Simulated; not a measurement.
## The gap of In2GaAsP2 (zincblende [001] superlattice): a ladder of methods and an error budget

The study climbs from cheap functionals to G0W0 on In2GaAsP2 (zincblende [001] superlattice) and then asks what each convergence step is worth.

Calculated with an electronic-structure code; density functionals, hybrids, G0W0, plane waves, PAW.

## (1) Set-up

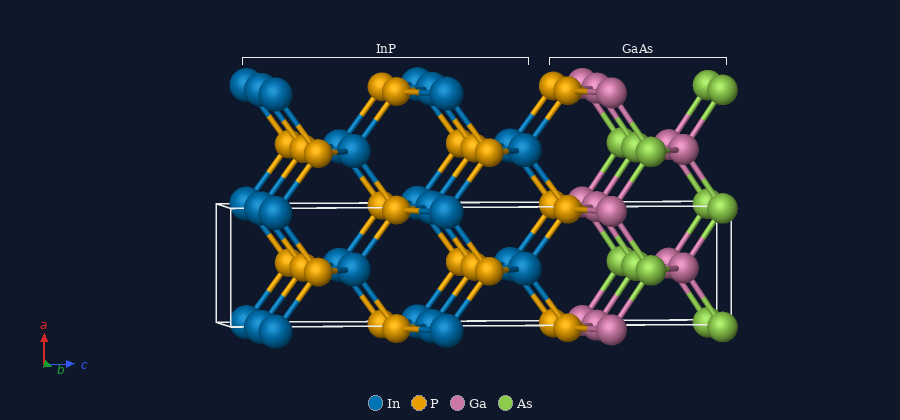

The starting structure, seen from the side, with the c axis across the page (indium blue, phosphorus orange, gallium pink, arsenic green). 2×2×1 cells are drawn. Some periodic images of atoms are drawn too.

The cell holds 12 atoms: 4 In, 4 P, 2 Ga and 2 As. Cell: a = 4.105 Å, b = 4.098 Å, c = 17.447 Å, α = 90.0°, β = 90.0°, γ = 90.0°. It derives from InP. Regions: InP, 8 atoms (4 In and 4 P); GaAs, 4 atoms (2 Ga and 2 As). The structure's axis is c.

The structure was relaxed with PBEsol. The runs that relaxed it are not among those shown.

## (2) PBEsol bands

The cheap functional maps the bands first; the places of the edges decide which points the dearer methods must see.

This step: DFT, PBEsol, plane waves, PAW; PAW set soft_1.

Contents of input.yaml:

```yaml
crystal:
  lattice:
    - [4.1050956851, 0.0, 0.0]
    - [0.0, 4.0979990123, 0.0]
    - [0.0, 0.0, 17.4471179195]
  atoms:
    - { symbol: In, position: [0.0, 0.0, 0.0432998252] }
    - { symbol: P, position: [0.5, 0.0, 0.1285604049] }
    - { symbol: In, position: [0.5, 0.5, 0.214242971] }
    - { symbol: P, position: [0.0, 0.5, 0.2995325205] }
    - { symbol: In, position: [0.0, 0.0, 0.3850873542] }
    - { symbol: P, position: [0.5, 0.0, 0.4703928328] }
    - { symbol: In, position: [0.5, 0.5, 0.5558772797] }
    - { symbol: P, position: [0.0, 0.5, 0.6418374433] }
    - { symbol: Ga, position: [0.0, 0.0, 0.7146634203] }
    - { symbol: As, position: [0.5, 0.0, 0.7936238232] }
    - { symbol: Ga, position: [0.5, 0.5, 0.8728798871] }
    - { symbol: As, position: [0.0, 0.5, 0.951137708] }
kpoints:
  mp_grid: { grid: [6, 6, 2] }
  band_path:
    path:
      - [[0.0, 0.0, 0.0], [0.5, 0.0, 0.0], [0.5, 0.5, 0.0], [0.0, 0.5, 0.0], [0.0, 0.0, 0.0], [0.0, 0.0, 0.5], [0.5, 0.0, 0.5], [0.5, 0.5, 0.5], [0.0, 0.5, 0.5], [0.0, 0.0, 0.5]]
      - [[0.5, 0.0, 0.0], [0.5, 0.0, 0.5]]
      - [[0.0, 0.5, 0.0], [0.0, 0.5, 0.5]]
      - [[0.5, 0.5, 0.0], [0.5, 0.5, 0.5]]
    npoints: 10
hamiltonian:
  xc: pbesol
  pseudopotentials: { kind: paw, paw: { folder: soft_1 }, xc_functional: pbe }
scf:
  occupations: { method: fermi_dirac, width: 0.02 }
  n_extra_bands: 8
output:
  eigenvalues: true
  write_density: true
  write_potential: true
  elf: true
  volumetric_format: npy
```

The run is started by

```
dft run input.yaml --threads 3 --pin off --max-ram 92160MiB --backend cuda --events-out ev --progress --plain --runs-dir out --devices 1 --max-vram 13GiB
```

Numbers of over 12 decimals in the logs are rounded to 6 here.

The log of the run:

```text
scf.n_extra_bands = 8 over 64 filled bands (N_el = 128.0): the run solves 72 bands
GPUs: using 1 of 1 available (devices: 1).
Engine: dft, x86_64-unknown-linux-gnu
Pseudopotentials: kind: paw
Pseudopotential: In, paw, valence charge 13, recommended cutoff 420 eV (normal), soft_1/In.paw
Pseudopotential: P, paw, valence charge 5, recommended cutoff 420 eV (normal), soft_1/P.paw
Pseudopotential: Ga, paw, valence charge 13, recommended cutoff 420 eV (normal), soft_1/Ga.paw
Pseudopotential: As, paw, valence charge 15, recommended cutoff 420 eV (normal), soft_1/As.paw
Functional definition: PBEsol
  exchange = pbesol_x
  correlation = pbesol_c
device memory: the entry about to start is reckoned to put 6.1 GiB on a device that reports 41.1 GiB free (of which the cap on the GPU budget leaves the run 13.0 GiB)
GPU FFT provider: cuFFT
GPU libraries: cuBLAS 13.8.2, cuFFT 12.4.0, cuSOLVER 12.3.4
Crystal: 12 atoms, lattice volume = 293.507 Å³
Basis set: ecut = 420 eV, 5739 PW (Γ)
Bands: 72, of which v1, the nominal top of the filled ones, is band 64 counted from 1 (63 counted from 0)
Symmetry: 4 space group operations
Space group: Pmm2 (ITA 25), of the structure as read, at distance tolerance 6.6e-5 Å
k-points: 32 of 72
Non-local potential: In, projectors of the file, l = 0: 2, l = 1: 2, l = 2: 2, l = 3: 1
Non-local potential: P, projectors of the file, l = 0: 2, l = 1: 2, l = 2: 1
Non-local potential: Ga, projectors of the file, l = 0: 2, l = 1: 2, l = 2: 3, l = 3: 1
Non-local potential: As, projectors of the file, l = 0: 2, l = 1: 2, l = 2: 3, l = 3: 1
PAW form: soft (Blöchl's): semilocal exchange-correlation on the pseudo side does not see the compensation charge
PAW frozen core: In, regenerated for the run's functional, and the local potential with it (the file was generated under x = pbe(κ = 0.804, μ = 0.219515), c = pbe(β = 0.066725))
PAW frozen core: P, regenerated for the run's functional, and the local potential with it (the file was generated under x = pbe(κ = 0.804, μ = 0.219515), c = pbe(β = 0.066725))
PAW frozen core: Ga, regenerated for the run's functional, and the local potential with it (the file was generated under x = pbe(κ = 0.804, μ = 0.219515), c = pbe(β = 0.066725))
PAW frozen core: As, regenerated for the run's functional, and the local potential with it (the file was generated under x = pbe(κ = 0.804, μ = 0.219515), c = pbe(β = 0.066725))
PAW one-centre angular grid: In, 590 points (default); XC on 64 Gauss nodes
PAW one-centre angular grid: P, 110 points (default); XC on 64 Gauss nodes
PAW one-centre angular grid: Ga, 590 points (default); XC on 64 Gauss nodes
PAW one-centre angular grid: As, 590 points (default); XC on 64 Gauss nodes
Initial density: superposition of atomic densities (chi_scale 0.1, normalization cell, long waves 7 % of neutral atoms (reshape's long-wave potential 1.07 eV rms, cloud 2.61 Å wide))
Initial wavefunctions: pseudopotential atomic-orbital guess
GPU buffer pool allocated for 108000 grid points (all kernels)
GPU transforms: local potential and band sums: pruned to the plane-wave sphere, on 27×27×120
Functional: x = pbesol(κ = 0.804, μ = 0.123457), c = pbesol(β = 0.046)
SCF iter   1: F=—  HF=-42179.411005 eV  |F-HF|=—  |Δ(HF+E_count)|=         —  Δρ=3.62e-2  dr2=1.38e1  ethr=3.10e-3  ⟨swp⟩=8.4  Hψ=10775  notcnv=0
preconditioner: auto → Kerker (q_TF=auto, 2.376 Å⁻¹)  [metal: Δε(μ)=0.041 eV  Ē_g=12.509 eV  σ=0.020 eV  W_gap=0.43  n_scr=76 (ndim 8)  ℏωp=22.5 eV  f_vac=0.000  D(μ)=3.47/eV (n_scr^D=8)]
SCF iter   2: F=—  HF=-42178.384756 eV  |F-HF|=—  |Δ(HF+E_count)|=    1.03e0  Δρ=2.26e-2  dr2=7.73e0  ethr=3.10e-3  ⟨swp⟩=2.0  Hψ=3132  notcnv=0  defer=71
preconditioner: auto → Resta (q_TF=auto, 2.376 Å⁻¹)  ε∞=4.2  [insulator: Δε(μ)=0.181 eV  Ē_g=12.690 eV  σ=0.020 eV  W_gap=0.54  n_scr=76 (ndim 8)  ℏωp=22.5 eV  f_vac=0.000  D(μ)=1.01/eV (n_scr^D=4)  ε∞_Penn≈4.2]
SCF iter   3: F=—  HF=-42177.471491 eV  |F-HF|=—  |Δ(HF+E_count)|=   9.13e-1  Δρ=8.55e-3  dr2=6.51e-1  ethr=3.10e-3  ⟨swp⟩=4.9  Hψ=6106  notcnv=0  defer=78
SCF iter   4: F=—  HF=-42177.344025 eV  |F-HF|=—  |Δ(HF+E_count)|=   1.27e-1  Δρ=3.00e-3  dr2=4.69e-2  ethr=5.09e-4  ⟨swp⟩=3.2  Hψ=5178  notcnv=0  defer=86
SCF iter   5: F=—  HF=-42177.348300 eV  |F-HF|=—  |Δ(HF+E_count)|=   4.27e-3  Δρ=1.93e-3  dr2=1.43e-2  ethr=3.66e-5  ⟨swp⟩=3.1  Hψ=4277  notcnv=0  defer=86
SCF iter   6: F=—  HF=-42177.343404 eV  |F-HF|=—  |Δ(HF+E_count)|=   4.90e-3  Δρ=4.83e-4  dr2=8.37e-4  ethr=1.12e-5  ⟨swp⟩=3.0  Hψ=4201  notcnv=0  defer=86
SCF iter   7: F=—  HF=-42177.343369 eV  |F-HF|=—  |Δ(HF+E_count)|=   3.49e-5  Δρ=1.70e-4  dr2=1.22e-4  ethr=6.54e-7  ⟨swp⟩=2.0  Hψ=4271  notcnv=0  defer=86
SCF iter   8: F=—  HF=-42177.343506 eV  |F-HF|=—  |Δ(HF+E_count)|=   1.36e-4  Δρ=6.29e-5  dr2=2.46e-5  ethr=9.55e-8  ⟨swp⟩=2.0  Hψ=4267  notcnv=0  defer=86
SCF iter   9: F=—  HF=-42177.344058 eV  |F-HF|=—  |Δ(HF+E_count)|=   5.52e-4  Δρ=2.11e-5  dr2=2.19e-6  ethr=1.92e-8  ⟨swp⟩=2.0  Hψ=4354  notcnv=0  defer=86
SCF iter  10: F=—  HF=-42177.344059 eV  |F-HF|=—  |Δ(HF+E_count)|=   1.48e-6  Δρ=7.86e-6  dr2=8.48e-7  ethr=1.71e-9  ⟨swp⟩=2.4  Hψ=3926  notcnv=0  defer=86
SCF iter  11: F=-42177.344059 eV  HF=-42177.344059 eV  |F-HF|=8.00e-9  |Δ(HF+E_count)|=   8.12e-8  Δρ=3.25e-6  dr2=5.87e-8  ethr=7.81e-11  ⟨swp⟩=12.1  Hψ=10378  notcnv=0
SCF 1 converged in 11 iterations: F = -42177.344059 eV  dr2 = 5.87e-8
[...]
device memory: the entry about to start is reckoned to put 5.2 GiB on a device that reports 41.6 GiB free (of which the cap on the GPU budget leaves the run 13.0 GiB)
NSCF: frozen V_eff on 124 k-points
SCF converged after 11 iterations
Free energy (F): -42177.344059 eV
Harris-Foulkes:  -42177.344059 eV  (|F-HF|=8.00e-9)
Internal energy: -42177.344058 eV  (E = F + TS)
E sigma→0 (E₀):  -42177.344058 eV
Entropy (-TS):   -0.000001 eV (-0.000 meV/atom)
Fermi energy:    7.407263 eV
--- Per-component energies (eV) ---
  E_band       = -877.632586
  E_kinetic    = 1569.568189
  E_local      = -16657.269941  (includes V_loc(G=0)·N_el)
  E_nonlocal   = 476.163944
  E_hartree    = 8389.515468
  E_xc         = -1119.219074
  E_vxc        = -860.268479  (∫ρ·V_xc dr)
  E_paw        = -26574.177875  (= ΣΔE_a)
  E_vpaw       = -2184.871031  (= ΣTr[D̂ρ^β])
  E_aug_tail   = 0.000114  (compensation charges beyond the density's cutoff)
  E_ewald      = -8266.711700
  E_core_change = 4.786817  (= ΣΔE_core)
  E_smearing   = -0.000001  (= −TS)
  E_closure    = -0.000000  (closes the sum)
  Σ components = -42177.344059   (vs F -42177.344059, Δ=0.00e0)
--- Band table (eV; the first three rows and the last of 32) ---
  k-point 0: bands = [... 60 lower, 6.4103, 7.0808, 7.1321, 7.2255, 7.5884, 8.5052, 8.6583, 8.9662, ... 4 higher]
  k-point 1: bands = [... 60 lower, 6.7176, 6.7638, 6.9280, 7.0918, 8.3327, 8.5777, 8.7250, 8.8016, ... 4 higher]
  k-point 2: bands = [... 60 lower, 6.3432, 6.4005, 6.6201, 7.0235, 8.7906, 8.9234, 9.1416, 9.3517, ... 4 higher]
  k-point 31: bands = [... 60 lower, 4.5254, 4.5698, 4.5731, 4.5755, 9.0287, 9.0883, 9.1866, 9.2277, ... 4 higher]
```

It took 16 s on 1 × NVIDIA H100 80GB HBM3 (shared by 6 runs) with 3 threads of AMD EPYC 7R13 (Zen 3), shared host; peak memory 1.2 GiB.

In the SCF lines HF is the Harris–Foulkes energy and dr2 the Hartree energy of the density residual, in eV; the loop may stop once dr2 is under the threshold and the program's other checks hold. Hψ counts applications of the Hamiltonian.

This step gave:

```yaml
filled_bands: 64
gap: 0.3629 eV
valence_top_at: Γ
conduction_bottom_at: Γ
least_direct_gap: 0.3629 eV
```

The gap is direct, at Γ.

The electronic bands at the labelled points (eV, zero at the top of the highest nominally filled band):

| point | band 61 | band 62 | band 63 | band 64 | band 65 | band 66 | band 67 | band 68 |
| --- | --- | --- | --- | --- | --- | --- | --- | --- |
| Γ | -0.82 | -0.14 | -0.09 | 0.00 | 0.36 | 1.28 | 1.43 | 1.74 |
| X | -1.10 | -1.09 | -1.08 | -0.62 | 1.33 | 1.49 | 1.78 | 1.80 |
| S | -2.54 | -2.53 | -2.52 | -2.52 | 1.43 | 1.44 | 1.87 | 1.87 |
| Y | -1.15 | -1.11 | -1.10 | -1.09 | 1.44 | 1.47 | 1.76 | 1.79 |
| Γ | -0.82 | -0.14 | -0.09 | 0.00 | 0.36 | 1.28 | 1.43 | 1.74 |
| Z | -0.51 | -0.46 | -0.30 | -0.13 | 1.11 | 1.35 | 1.50 | 1.58 |
| U | -1.10 | -1.09 | -1.07 | -0.62 | 1.01 | 1.09 | 2.14 | 2.31 |
| R | -2.70 | -2.66 | -2.65 | -2.65 | 1.80 | 1.86 | 1.96 | 2.00 |
| T | -1.11 | -1.11 | -1.10 | -1.08 | 1.06 | 1.06 | 2.28 | 2.30 |
| Z | -0.51 | -0.46 | -0.30 | -0.13 | 1.11 | 1.35 | 1.50 | 1.58 |
| jump to X | -1.10 | -1.09 | -1.08 | -0.62 | 1.33 | 1.49 | 1.78 | 1.80 |
| U | -1.10 | -1.09 | -1.07 | -0.62 | 1.01 | 1.09 | 2.14 | 2.31 |
| jump to Y | -1.15 | -1.11 | -1.10 | -1.09 | 1.44 | 1.47 | 1.76 | 1.79 |
| T | -1.11 | -1.11 | -1.10 | -1.08 | 1.06 | 1.06 | 2.28 | 2.30 |
| jump to S | -2.54 | -2.53 | -2.52 | -2.52 | 1.43 | 1.44 | 1.87 | 1.87 |
| R | -2.70 | -2.66 | -2.65 | -2.65 | 1.80 | 1.86 | 1.96 | 2.00 |

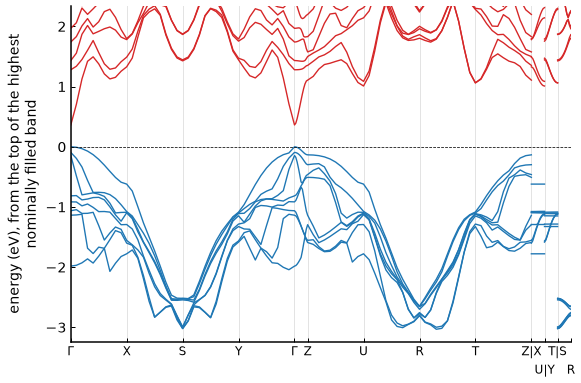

Electronic bands along the path; lines of filled and empty bands in two colours.

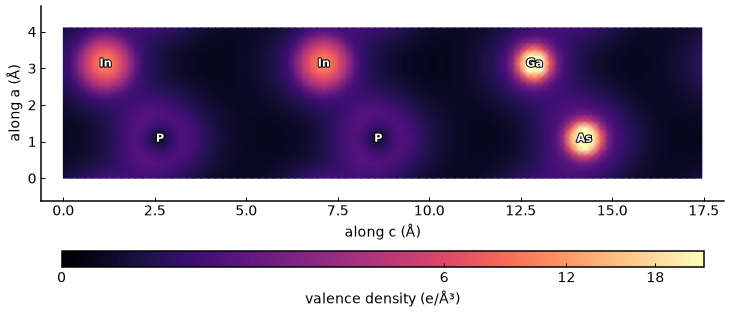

Valence density in the ca plane at fractional y = 0.000, with atoms of In and P and Ga and As within 0.2 Å of it. It is the smooth field of the valence electrons, not physical close to the nuclei. The map starts off the cell's origin, so that atoms lie inside it. The colour scale is stretched toward low values.

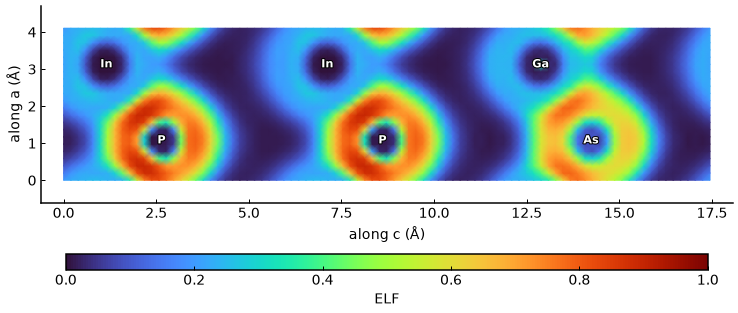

ELF in the ca plane at fractional y = 0.000, with atoms of In and P and Ga and As within 0.2 Å of it. It is the smooth field of the valence electrons, not physical close to the nuclei. The map starts off the cell's origin, so that atoms lie inside it.

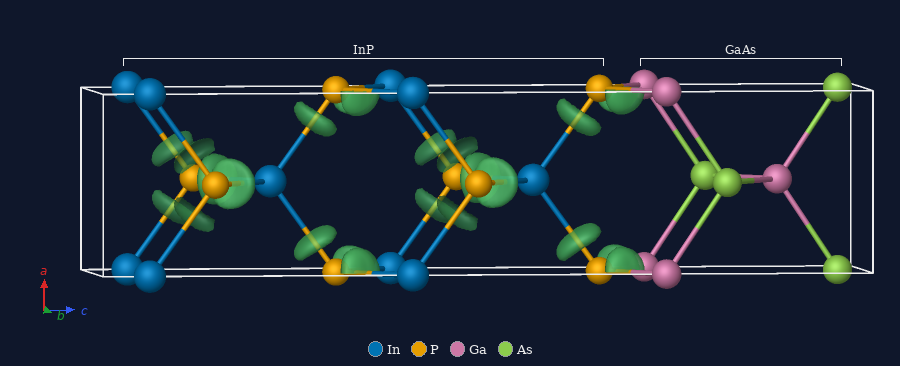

Surface of ELF = 0.83.

## (3) PBEsol+SOC

Spin-orbit coupling can split or shift the edges; a non-collinear run measures by how much.

This step: DFT, PBEsol with spin-orbit coupling, plane waves, PAW; PAW set soft_1.

Edit input.yaml of step 2 so:

```diff
@@ -22,18 +22,21 @@
     path:
-      - [[0.0, 0.0, 0.0], [0.5, 0.0, 0.0], [0.5, 0.5, 0.0], [0.0, 0.5, 0.0], [0.0, 0.0, 0.0], [0.0, 0.0, 0.5], [0.5, 0.0, 0.5], [0.5, 0.5, 0.5], [0.0, 0.5, 0.5], [0.0, 0.0, 0.5]]
-      - [[0.5, 0.0, 0.0], [0.5, 0.0, 0.5]]
-      - [[0.0, 0.5, 0.0], [0.0, 0.5, 0.5]]
-      - [[0.5, 0.5, 0.0], [0.5, 0.5, 0.5]]
-    npoints: 10
+      - [0.0, 0.0, 0.0]
+      - [0.5, 0.0, 0.0]
+      - [0.5, 0.5, 0.0]
+      - [0.0, 0.5, 0.0]
+      - [0.0, 0.0, 0.5]
+      - [0.5, 0.0, 0.5]
+      - [0.5, 0.5, 0.5]
+      - [0.0, 0.5, 0.5]
+    npoints: 1
 hamiltonian:
   xc: pbesol
-  pseudopotentials: { kind: paw, paw: { folder: soft_1 }, xc_functional: pbe }
+  pseudopotentials: { kind: paw_fr, paw: { folder: soft_1 }, xc_functional: pbe }
 scf:
   occupations: { method: fermi_dirac, width: 0.02 }
-  n_extra_bands: 8
+  n_extra_bands: 16
+magnetization:
+  noncollinear: true
+  spin_orbit: true
 output:
   eigenvalues: true
-  write_density: true
-  write_potential: true
-  elf: true
-  volumetric_format: npy
```

The log of the run:

```text
[...]
GPUs: using 1 of 1 available (devices: 1).
[...]
non-collinear run that drives no moment, with spin-orbit: no starting moment large enough to seed its density (crystal.atoms[].spin), no starting occupations that ask for one, no magnetisation constraint and no magnetic field, so the semilocal B_xc is pinned to zero
[...]
GPU FFT provider: cuFFT
[...]
k-point 0: bands = [... 124 lower, 7.1652, 7.1652, 7.2642, 7.2642, 7.5894, 7.5894, 8.5040, 8.5040, ... 12 higher]
  k-point 1: bands = [... 124 lower, 6.9263, 6.9263, 7.1023, 7.1023, 8.3312, 8.3312, 8.5775, 8.5775, ... 12 higher]
  k-point 2: bands = [... 124 lower, 6.5818, 6.6481, 7.0202, 7.0369, 8.7801, 8.7962, 8.9191, 8.9239, ... 12 higher]
  k-point 31: bands = [... 124 lower, 4.5806, 4.5806, 4.5917, 4.5917, 9.0212, 9.0212, 9.0907, 9.0907, ... 12 higher]
[key lines of the parts left out:]
SCF converged after 19 iterations
Magnetization: |M| = 0.0000 μB,  M = (+0.0000, +0.0000, +0.0000) μB
Free energy (F): -42185.259488 eV
Fermi energy:    7.426923 eV
```

The job ended after 29 s (1 × NVIDIA H100 80GB HBM3 (shared by 6 runs) with 3 threads; peak memory 1.3 GiB).

Numbers from this step:

```
gap                  : 0.3252 eV
valence top at       : Γ
conduction bottom at : Γ
least direct gap     : 0.3252 eV
```

The gap stands −0.04 eV against PBEsol.

## (4) HSE06

HSE06 mixes in a quarter of exact exchange at short range. Exchange couples all pairs of k points, which makes a full band path dear, so levels are read on the mesh and at chosen points.

This step: DFT, HSE06, plane waves, PAW; PAW set soft_1.

Edit input.yaml of step 3 so:

```diff
@@ -19,3 +19,3 @@
 kpoints:
-  mp_grid: { grid: [6, 6, 2] }
+  mp_grid: { grid: [4, 4, 2] }
   band_path:
@@ -32,11 +32,12 @@
 hamiltonian:
-  xc: pbesol
-  pseudopotentials: { kind: paw_fr, paw: { folder: soft_1 }, xc_functional: pbe }
+  xc: hse06
+  pseudopotentials: { kind: paw, paw: { folder: soft_1 } }
 scf:
-  occupations: { method: fermi_dirac, width: 0.02 }
-  n_extra_bands: 16
-magnetization:
-  noncollinear: true
-  spin_orbit: true
+  occupations: { method: fixed }
+  n_extra_bands: 8
 output:
   eigenvalues: true
+  write_density: true
+  write_potential: true
+  elf: true
+  volumetric_format: npy
```

The log of the run:

```text
[...]
GPUs: using 1 of 1 available (devices: 1).
[...]
davidson cushion auto → on  (no smearing: the cushion is to keep the highest requested band from converging to the state above it; pin scf.eigensolver.cushion to override)
[...]
GPU FFT provider: cuFFT
GPU libraries: cuBLAS 13.8.2, cuFFT 12.4.0, cuSOLVER 12.3.4
Crystal: 12 atoms, lattice volume = 293.507 Å³
Basis set: ecut = 420 eV, 5739 PW (Γ)
[...]
E sigma→0 (E₀):  -42717.251228 eV
Fermi energy:    6.941163 eV
[...]
--- Band table (eV; the first three rows and the last of 18) ---
  k-point 0: bands = [... 60 lower, 6.0630, 6.8059, 6.8315, 6.9412, 8.1924, 8.9689, 9.1327, 9.4238, ... 4 higher]
  k-point 1: bands = [... 60 lower, 6.3811, 6.4360, 6.6262, 6.8125, 8.8163, 9.0374, 9.1981, 9.2899, ... 4 higher]
  k-point 2: bands = [... 60 lower, 5.9985, 6.0433, 6.1920, 6.5512, 9.1990, 9.3748, 9.6895, 9.9219, ... 4 higher]
  k-point 17: bands = [... 60 lower, 4.0478, 4.0916, 4.0955, 4.1121, 9.4611, 9.5294, 9.6287, 9.6759, ... 4 higher]
[key lines of the parts left out:]
Free energy (F): -42717.251228 eV
```

Wall time 83 s (1 × NVIDIA H100 80GB HBM3 (shared by 6 runs) with 3 threads); peak memory 2 GiB; 2.5 min of CPU time.

Numbers from this step:

```
gap                  : 1.251 eV
valence top at       : Γ
conduction bottom at : Γ
least direct gap     : 1.251 eV
```

The gap stands +0.89 eV against PBEsol.

(Continued in part 2 of 2.)

[Paths, hosts, dates, memory and timing lines, banners, echoed tables and standing remarks are left out of the program output.]

[Logs are printed without paths, hosts, clocks, repeated set-up lines and the standing remarks that a program may print on its own settings, such as how far it seeks lower states.]

[Runs of the session that timed out or met a known fault of the program may be left out.]

[Cells called generated may have been cut or substituted from an entry of the Crystallography Open Database or the Materials Project.]

[Hosts, paths, dates, database ids (printed as entryN), source tags and the programs' standing remarks are cut or masked in the printed files.]
